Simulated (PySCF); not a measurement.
The calculation's input:

```
{"job": {"kind": "uv", "xc": "PBE0", "basis": "def2-SVPD", "nstates": 8, "ntriplets": 3}, "charge": 0, "multiplicity": 1}
C      2.034166     1.601911     0.103559
N      1.336068     0.689011     0.609128
C      1.468875    -0.656176     0.180348
Si    -0.160046    -1.107172    -0.763643
Si    -1.840466    -0.431487     0.645182
O     -3.185487    -0.317098    -0.260520
O     -1.514531     1.052031     1.237417
H      1.866749     2.619999     0.422882
H      2.814326     1.435164    -0.645659
H      2.364370    -0.829284    -0.431198
H      1.525216    -1.286398     1.069328
H     -0.034916    -0.436765    -2.070285
H     -0.057927    -2.548192    -1.035699
H     -2.130337    -1.298531     1.798809
H     -3.895805     0.257337     0.013401
H     -0.597852     1.264594     1.424115
```

Run with:

```sh
OMP_NUM_THREADS=1 python probes_run.py task.json out
```

Geometry: GFN2-xTB.

These are results of PySCF 2.14.0, PBE0/def2-SVPD, SCF density, gas phase, not measurements.

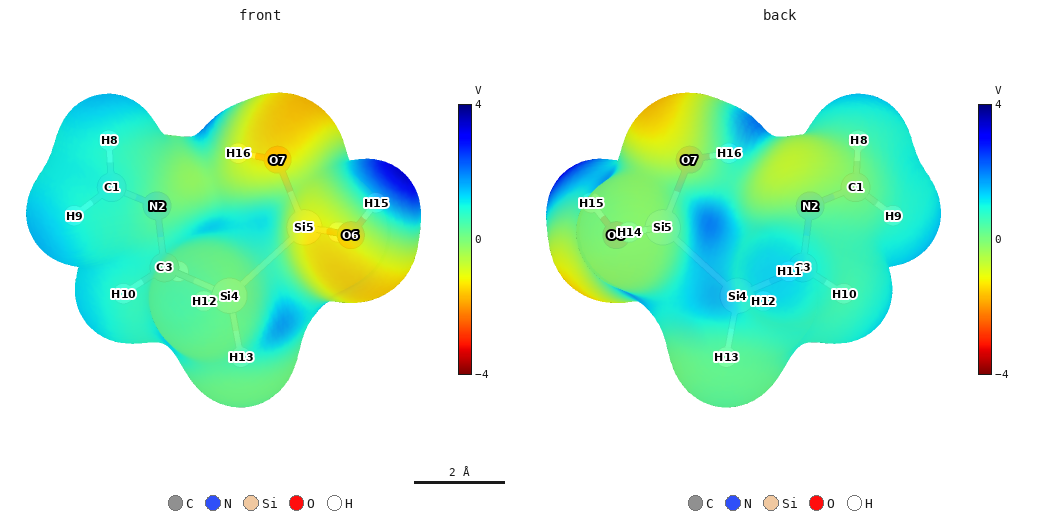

C$_{2}$H$_{9}$NO$_{2}$Si$_{2}$. The electrostatic potential painted on the density surface at 0.004 e/bohr³, seen from the front and from behind; red is negative and blue positive.

### Describe the electrostatic potential map.

The most negative region (about −1.6 V, or −37 kcal/mol for a unit charge) lies over O7, the most positive (about +3.1 V, or +71 kcal/mol for a unit charge) over H15. O7 is a likely acceptor of a hydrogen bond.

The TDDFT PBE0/def2-SVPD run behind this (16 atoms in its input) took 41 s of wall time on one thread of Arm Neoverse V2, with a peak memory of 1 GiB. The host was shared with other jobs.
